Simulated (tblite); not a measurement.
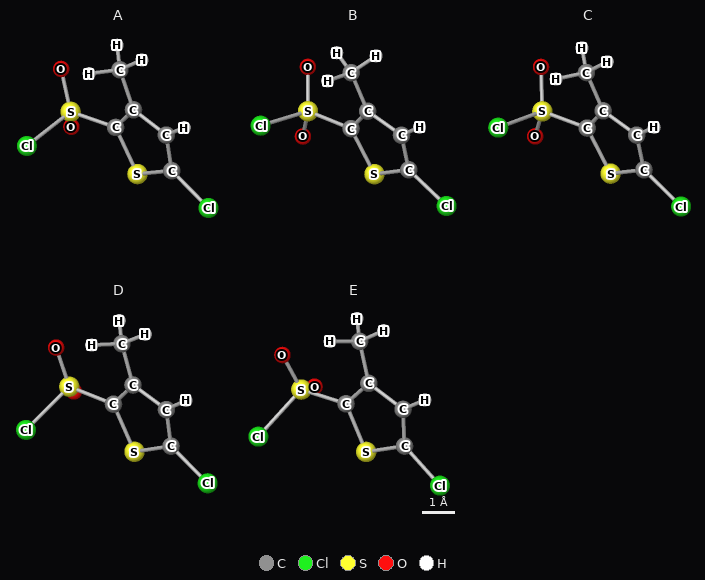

5 geometries from one relaxation of C5H4Cl2O2S2, in shuffled order. The picture is a ball-and-stick view, seen at a tilt.

These are results of GFN2-xTB geometry optimisation, gas phase (tblite 0.8.0), not measurements. 

Put them in the order of the run, from the start to the converged end.

Answer. E, D, A, C, B. They are steps 0, 49, 60, 77, 125, at +30.4 kJ/mol, +7.83 kJ/mol, +4.63 kJ/mol, +1.46 kJ/mol relative to the last. The atom that moves furthest after the best rigid fit is a Cl atom (1.58 Å). Largest moves by element: Cl 1.58 Å, O 1.32 Å, H 0.73 Å, S 0.39 Å, C 0.35 Å. Some distances before and after: C–S 1.694 → 1.739 Å, C–C 1.453 → 1.415 Å, C–S 1.774 → 1.747 Å, O–S 1.451 → 1.424 Å. Bond angles that change, for instance: C–S–Cl 109.6° → 101.0°, C–C–S 132.8° → 127.5°, C–S–O 106.2° → 111.4°. Groups turn about C–S by about 55°, C–C by about 25°. Over 125 geometry steps the energy falls by 30.4 kJ/mol.
